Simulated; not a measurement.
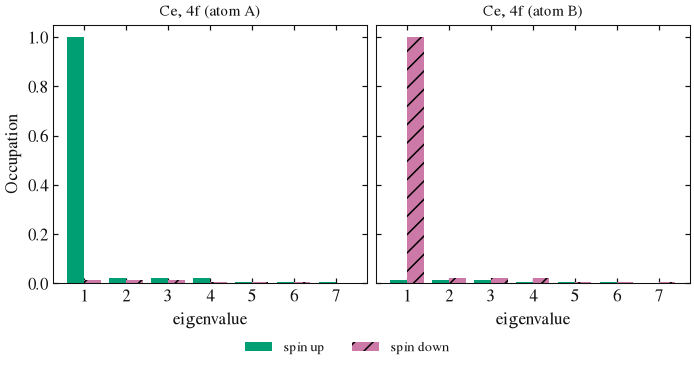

Eigenvalues of the local occupation matrix of the f shell, one panel for each unlike atom (Löwdin-orthogonalised atomic projectors).

The material is CeI$_{3}$, space group Pm-3m, 8 atoms in the cell, ReO3 type; a = 6.29 Å, b = 6.29 Å, c = 12.59 Å, α = 90.00°, β = 90.00°, γ = 90.00°.

Computed with an electronic-structure code: DFT PBE+U, scalar-relativistic, plane waves, PAW, Ueff = 5 eV on Ce f, spin-polarised, 2×2×1 k mesh, 420 eV cutoff, Gaussian smearing of 0.05 eV.

Question: What configuration do these occupations show?

Answer: Counting eigenvalues over 0.6 as filled, Ce (atom A) has 1 filled f state (f¹), 1 up and 0 down; the eigenvalues sum to 1.1; Ce (atom B) has 1 filled f state (f¹), 0 up and 1 down; the eigenvalues sum to 1.1.

The run may have settled in a state above the lowest, so this need not be the ground state. The structure was built from a prototype or by substitution, so it need not be a known phase. The k mesh is coarse for this system.

Time and hardware: the PBE+U single point behind this (8 atoms in its input) needed 35 s of wall time on 2 threads of Arm Neoverse V2, with a peak memory of 0.94 GiB. The host was shared with other jobs. The program was a development build.
